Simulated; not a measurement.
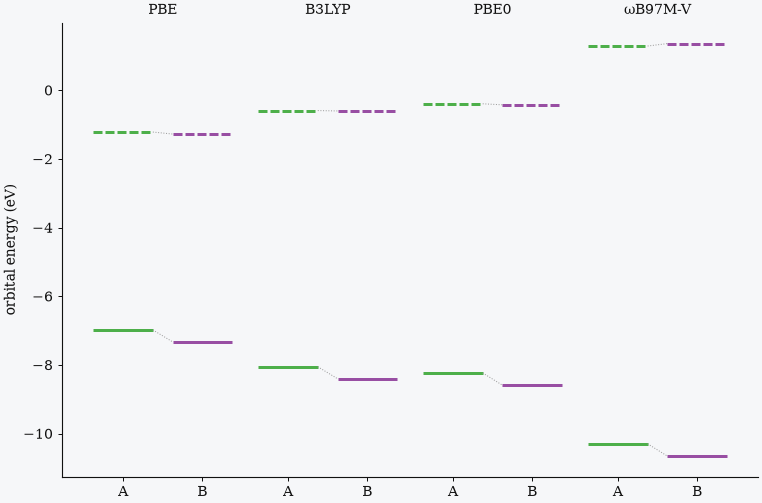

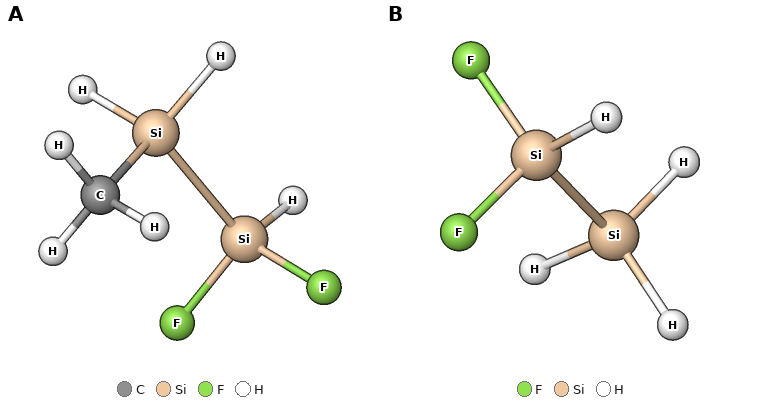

One change: A, CH₆F₂Si₂ (SMILES C[SiH2][SiH](F)F), becomes B, Si₂H₄F₂ (SMILES F[SiH](F)[SiH3]). CH₃ on Si is replaced by H. HOMO (solid) and LUMO (dashed) computed in def2-TZVPP at PBE0-D4/def2-TZVP geometries, both minima by their frequencies, gas phase. Empty levels above zero depend strongly on the basis.

### What does the change do to HOMO and LUMO?

PBE: the HOMO falls by 0.35 eV, the LUMO falls by 0.06 eV, and the separation goes from 5.76 to 6.05 eV. B3LYP: the HOMO falls by 0.35 eV, the LUMO hardly moves, and the separation goes from 7.46 to 7.80 eV. PBE0: the HOMO falls by 0.36 eV, the LUMO falls by 0.03 eV, and the separation goes from 7.84 to 8.17 eV. ωB97M-V: the HOMO falls by 0.36 eV, the LUMO rises by 0.07 eV, and the separation goes from 11.58 to 12.02 eV.

### Do the functionals agree on the effect?

They agree on the larger shifts, and differ in sign only where the shift is under 0.1 eV; the HOMO shift lies between −0.36 and −0.35 eV and the LUMO shift between −0.06 and 0.07 eV, while the separations themselves differ by up to 6.0 eV between functionals.

Note: one conformer of each flexible molecule.
